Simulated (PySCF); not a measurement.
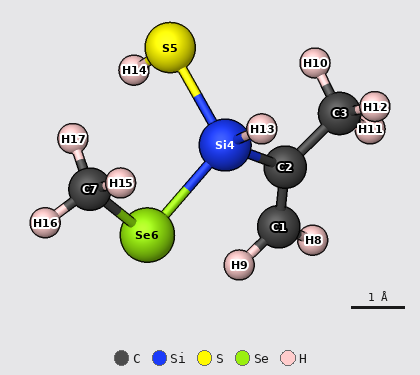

*The structure as given in the input (ball-and-stick view, seen at a tilt; atoms are numbered from 1 in the order of the input).*

**C4H10SSeSi: NMR shielding calculation**

The run: NMR shielding calculation of C4H10SSeSi. Method and program: GIAO PBE0/pcSseg-1 NMR shielding, non-relativistic, gas phase (PySCF 2.14.0).

The geometry comes from this level: GFN2-xTB. Figures and captions count atoms from 1; the log counts them from 0 in places.

Input file
```
{"job": {"xc": "PBE0", "basis": "pcSseg-1", "kind": "nmr", "pop": true}, "charge": 0, "multiplicity": 1}
C     -1.639857     0.533278    -1.588317
C     -1.411234     0.524388    -0.283177
C     -2.485516     0.763810     0.729470
Si     0.314983     0.204932     0.408009
S      0.305534    -1.512891     1.732665
Se     1.761425    -0.128718    -1.335405
C      3.309080    -0.625990    -0.254461
H     -2.620808     0.714965    -1.999545
H     -0.848748     0.361357    -2.304094
H     -2.537766    -0.069393     1.428711
H     -3.455130     0.886896     0.252621
H     -2.260835     1.659670     1.306273
H      0.802592     1.254794     1.300620
H     -0.006762    -2.407535     0.806372
H      3.639355     0.237554     0.315611
H      4.091592    -0.944560    -0.936309
H      3.035097    -1.440526     0.411047
```

The first line tells a small driver script what to run in PySCF; the rest is the geometry in Å.

Run on 1 CPU thread, shared host.

Launched with:
```bash
OMP_NUM_THREADS=1 python <driver script> task.json out
```

What the program printed
```
coarse grid: 65504 points
cycle   1  E = -3246.6261444046  dE = -4.681e-01  |g| = 7.550e-01  |ddm| = 3.857e+00
cycle   2  E = -3246.6274979509  dE = -1.354e-03  |g| = 5.432e-01  |ddm| = 8.341e-01
cycle   3  E = -3246.6756217785  dE = -4.812e-02  |g| = 1.314e-01  |ddm| = 5.682e-01
cycle   4  E = -3246.6800106979  dE = -4.389e-03  |g| = 2.978e-02  |ddm| = 1.726e-01
cycle   5  E = -3246.6802439906  dE = -2.333e-04  |g| = 1.013e-02  |ddm| = 4.131e-02
cycle   6  E = -3246.6802708378  dE = -2.685e-05  |g| = 2.280e-03  |ddm| = 1.131e-02
cycle   7  E = -3246.6802718654  dE = -1.028e-06  |g| = 1.154e-03  |ddm| = 2.826e-03
final grid: 135304 points
cycle   8  E = -3246.6803487755  dE =  5.787e-07  |g| = 1.918e-03  |ddm| = 2.949e-03
cycle   9  E = -3246.6803467248  dE =  2.051e-06  |g| = 3.392e-03  |ddm| = 4.224e-03
cycle  10  E = -3246.6803497176  dE = -2.993e-06  |g| = 1.867e-04  |ddm| = 2.806e-03
cycle  11  E = -3246.6803497274  dE = -9.824e-09  |g| = 1.932e-05  |ddm| = 2.044e-04
cycle  12  E = -3246.6803497275  dE = -9.004e-11  |g| = 4.438e-06  |ddm| = 2.302e-05
```

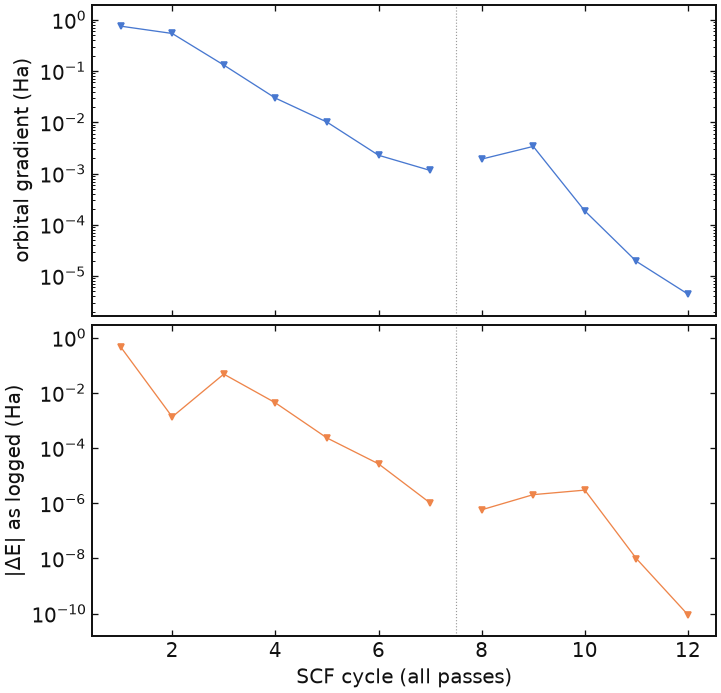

*Convergence of the self-consistent field: orbital gradient and size of the energy change against the SCF cycle. The dotted line marks the change from a coarse to the final integration grid.*

The first 7 cycles use a coarse grid, the final grid takes over at cycle 8, and the field converges after 12 cycles in all.

```
converged SCF energy = -3246.6803497275

GIAO shielding tensors (ppm)
atom      isotropic    diamagn.    paramagn.     s11        s22        s33       span
  0 C       50.833     254.031    -203.198    -61.366     64.348    149.518    210.884
  1 C       35.513     265.274    -229.761    -72.621     12.589    166.572    239.193
  2 C      161.702     245.435     -83.733    147.848    151.083    186.174     38.326
  3 Si     336.306     881.870    -545.564    259.579    333.481    415.858    156.278
  4 S      706.198    1059.164    -352.966    574.776    649.739    894.079    319.304
  5 Se    2007.810    3004.568    -996.758   1831.144   1890.701   2301.586    470.442
  6 C      177.737     247.649     -69.912    166.104    174.492    192.615     26.510
  7 H       25.656      30.777      -5.121     23.216     24.571     29.182      5.967
  8 H       26.107      33.524      -7.418     22.295     24.276     31.749      9.453
  9 H       29.147      29.073       0.074     23.656     30.418     33.367      9.711
 10 H       29.788      28.682       1.106     25.734     28.021     35.609      9.875
 11 H       29.775      28.412       1.363     25.551     28.214     35.558     10.007
 12 H       26.102      30.529      -4.427     22.075     24.651     31.581      9.506
 13 H       31.449      32.311      -0.863     24.519     28.212     41.614     17.095
 14 H       29.675      29.095       0.581     23.281     26.603     39.142     15.861
 15 H       29.866      28.084       1.783     23.174     26.592     39.833     16.660
 16 H       29.361      29.893      -0.532     21.957     29.314     36.812     14.854
```

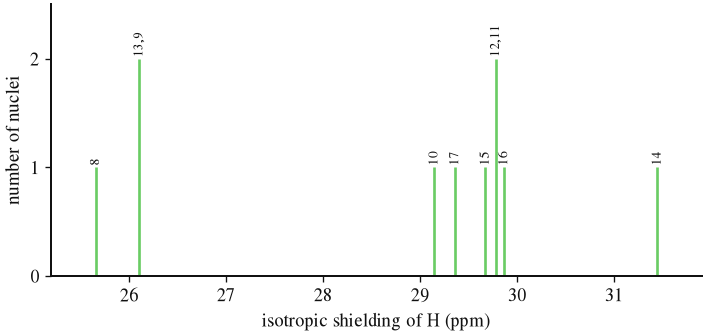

*Isotropic shieldings of the hydrogen nuclei in this fixed geometry, labelled by atom number; shielding grows to the right, so chemical shift grows to the left.*

The least shielded is H8 (25.7 ppm), the most shielded H14 (31.4 ppm).

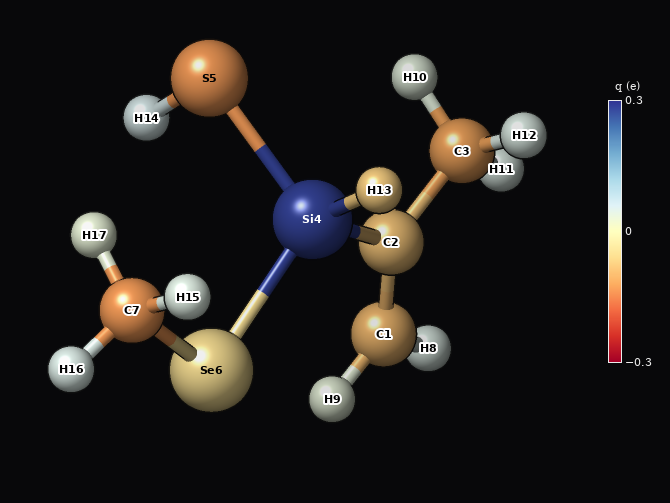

*Hirshfeld charges, as the colour of each atom (ball-and-stick view, seen at a tilt; atoms are numbered from 1 in the order of the input).*

By element: C −0.13 to −0.08, Si +0.28, S −0.13, Se −0.05 and H −0.07 to +0.06 e.

Summary

- outcome: converged
- total energy: −3246.680350 hartree
- HOMO: −6.59 eV
- LUMO: −0.57 eV
- dipole moment: 0.51 D
- isotropic shielding, C: 35.5 to 177.7 ppm
- isotropic shielding, Si: 336.3 ppm
- isotropic shielding, S: 706.2 ppm
- isotropic shielding, Se: 2007.8 ppm
- isotropic shielding, H: 25.7 to 31.4 ppm
- wall time: 36 s
- peak memory: 0.92 GiB

Notes

Spin–orbit coupling is left out, which matters for the heavy atoms.

Hardware: one thread of Intel Xeon Platinum 8581C. The machine was shared with other jobs.
